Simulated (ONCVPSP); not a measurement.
**Pseudopotential generation for Ag**

Silver (Ag, Z = 47), core [Kr], reference valence 4d8 (an ion of charge +3), valence charge 11. Level asked for: ONCV potential, LDA (Perdew-Zunger), non-relativistic, made with ONCVPSP 4.0.1.

### The input
```
# ATOM AND REFERENCE CONFIGURATION
# atsym  z   nc   nv     iexc    psfile
  Ag 47.00    8    1        3      upf
#
#   n    l    f
    1    0    2.00
    2    0    2.00
    2    1    6.00
    3    0    2.00
    3    1    6.00
    3    2   10.00
    4    0    2.00
    4    1    6.00
    4    2    8.00
#
# PSEUDOPOTENTIAL AND OPTIMIZATION
# lmax
    2
#
#   l,   rc,      ep,       ncon, nbas, qcut
    0    1.45    0.45    4    7    4.10
    1    1.50    0.26    3    8    5.90
    2    1.35    0.00    4    8   13.80
#
# LOCAL POTENTIAL
# lloc, lpopt,  rc(5),   dvloc0
    4    5    0.85    0.00
#
# VANDERBILT-KLEINMAN-BYLANDER PROJECTORs
# l, nproj, debl
    0    1    1.70
    1    2    3.90
    2    2    1.90
#
# MODEL CORE CHARGE
# icmod, fcfact, rcfact
    1    0.20    0.00
#
# LOG DERIVATIVE ANALYSIS
# epsh1, epsh2, depsh
   -3.00    5.00    0.02
#
# OUTPUT GRID
# rlmax, drl
    6.00    0.01
#
# TEST CONFIGURATIONS
# ncnf
    4
# nvcnf
#   n    l    f
    2
    4    2   10.00
    5    0    1.00
#
    1
    4    2   10.00
#
    1
    4    2    9.00
#
    2
    4    2   10.00
    5    1    1.00
#
```

The log's header says scalar-relativistic, as this program prints it for non-relativistic runs too.

Run as:
```bash
oncvpspnr.x < Ag.dat > Ag.out
```

### Output (extracts)
```
ONCVPSP  (Optimized Norm-Conservinng Vanderbilt PSeudopotential)
scalar-relativistic version 4.0.1

#   n    l    f        energy (Ha)
    1    0    2.00    -9.0178204E+02
    2    0    2.00    -1.3132457E+02
    2    1    6.00    -1.2237779E+02
    3    0    2.00    -2.5134522E+01
    3    1    6.00    -2.1523964E+01
    3    2   10.00    -1.4825723E+01
    4    0    2.00    -4.6396737E+00
    4    1    6.00    -3.4910107E+00
    4    2    8.00    -1.6349315E+00

Reference configufation results
  iterations    21
  all-electron total energy (Ha)   -5.19254177D+03

Begin loop to  construct optimized pseudo wave functions
and semi-local pseudopoentials for all angular momenta

WARNING wellstate: moderately localized bound state found for n= 5 l=  0
WARNING scattering state with energy  0.05000000
WARNING will be used for the first projector

   Wellstate for l =  0  n =  7
     eigenvalue =   0.0500
     asymptotic potential =   0.5500
     half-point radius =  6.3348

Calculating optimized projector #   1

 for l=   0

    Fraction of norm inside rc  0.023599
    Optimizing pswf for qcut=   4.09 a_B^-1,  ecut=   8.35 Ha

optimize: ERROR ps0norm > uunorm, code will stop
```

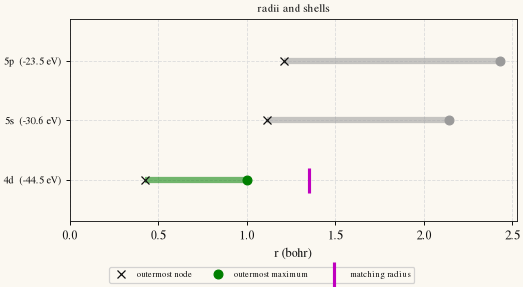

**Figure 1.** Outer shells of the all-electron reference atom: each bar runs from the outermost node (or the nucleus) to the outermost maximum of u(r); the tick is the radius chosen for the pseudo-wave. Shells without a tick have no pseudo-wave of their own. Levels, nodes and maxima are from ld1.x, non-relativistic.

- Radii against the shells: 4d: 1.35 bohr, outside the maximum.

### Outcome

- outcome: ended with an error
- hardware: 1 CPU thread, shared host

### What went wrong

The generator stopped with the message “optimize: ERROR ps0norm > uunorm, code will stop”. In words: the continuity conditions at rc already need more norm inside rc than the all-electron wave has, so norm conservation cannot be met. It was at work on the s channel when it stopped.

Timing: the ONCVPSP run behind this lasted 0.35 s of wall time on one thread (processor not recorded).
